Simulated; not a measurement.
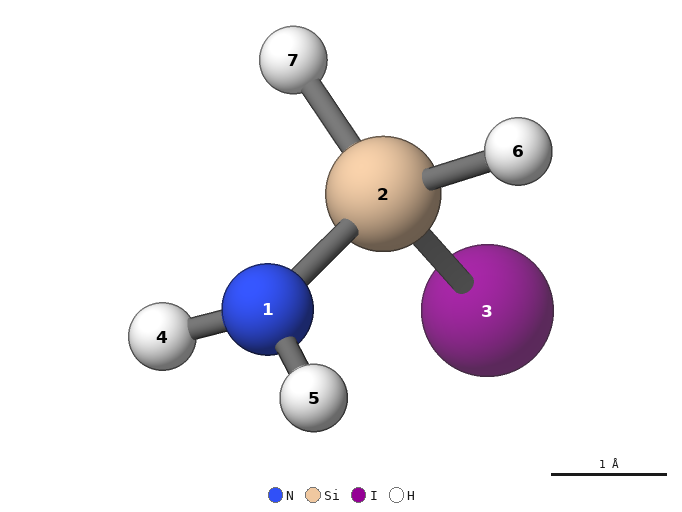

Orthographic view with a scale bar. The computed structure is the end point of a PBE0-D4/def2-TZVP optimisation. No frequency run is at hand to confirm it as a minimum.

Reconstruct the coordinates (Å) as seen: x to the right, y up, z towards the viewer, origin at the mean of the atomic positions.

```xyz
7
H4INSi
N   -0.69  -0.51   0.75
Si   0.32   0.50  -0.18
I    1.23  -0.52  -2.24
H   -1.61  -0.74   0.41
H   -0.29  -1.28   1.26
H    1.50   0.87   0.63
H   -0.46   1.67  -0.63
```

The PBE0-D4/def2-TZVP relaxation behind this (7 atoms in its input) needed 71 s of wall time on 2 threads (processor not recorded). The program was a development build.
